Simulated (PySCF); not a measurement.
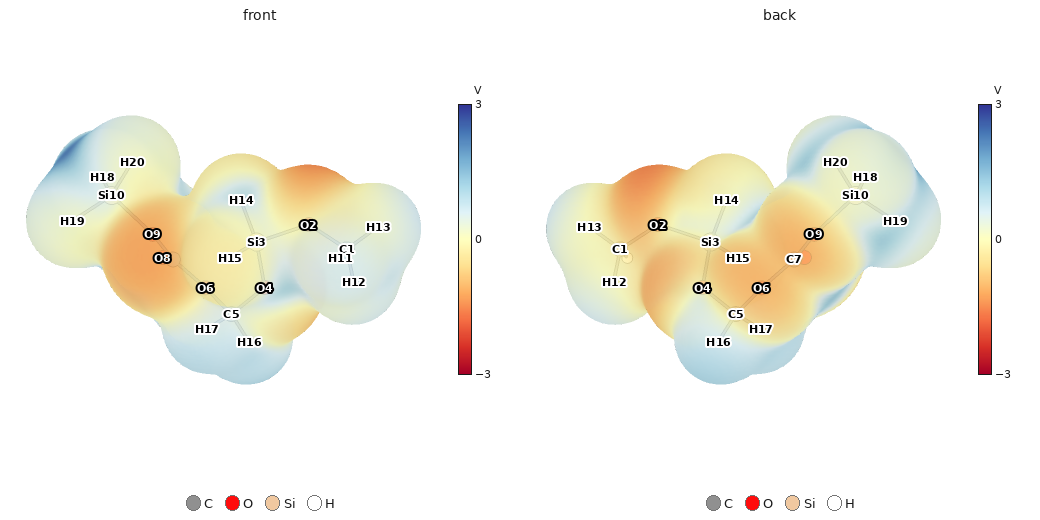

*C₃H₁₀O₅Si₂ (SMILES CO[SiH2]OCOC(=O)O[SiH3]). The molecular electrostatic potential painted on the density surface at 0.002 e/bohr³, seen from the front and from behind; the colour scale runs from red (negative) to blue (positive).*

Geometry: GFN2-xTB.

All numbers below come from PBE0/pcSseg-1, SCF density, gas phase, non-relativistic in PySCF 2.14.0.

```xyz
20

C     3.9025   -0.1124    0.1629
O     2.6385   -0.1481    0.7582
Si    1.1935   -0.4691    0.1183
O     1.0494    0.5858   -1.1364
C    -0.0087    0.7503   -1.9753
O    -1.1606    1.2288   -1.3000
C    -1.8156    0.3116   -0.5925
O    -1.5422   -0.8588   -0.5752
O    -2.8042    0.8388    0.0693
Si   -3.7293   -0.1552    1.0480
H     4.2236   -1.1201   -0.1110
H     3.8935    0.5123   -0.7318
H     4.6031    0.3026    0.8887
H     0.3814   -0.1354    1.2748
H     1.0799   -1.8246   -0.4113
H     0.2338    1.5282   -2.7070
H    -0.2665   -0.1940   -2.4779
H    -4.6221    0.8818    1.5446
H    -4.3862   -1.1518    0.2101
H    -2.8690   -0.7599    2.0563
```

Question: Which sites attract a positive test charge, and which a negative one?

Answer: A positive charge is drawn to the negative regions and a negative charge to the positive ones. The most negative region (about −1.5 V) lies over O2, the most positive (about +2.0 V) over Si10. O2 is a likely acceptor of a hydrogen bond.

Question: What dipole moment does the calculation give?

Answer: Its dipole moment is 1.19 D.

Timing: the PBE0/pcSseg-1 NMR shielding run behind this (20 atoms in its input) needed 2.8 min (wall time) on one thread of Intel Xeon at 2.5 GHz, with a peak memory of 1.1 GiB. The host was shared with other jobs.
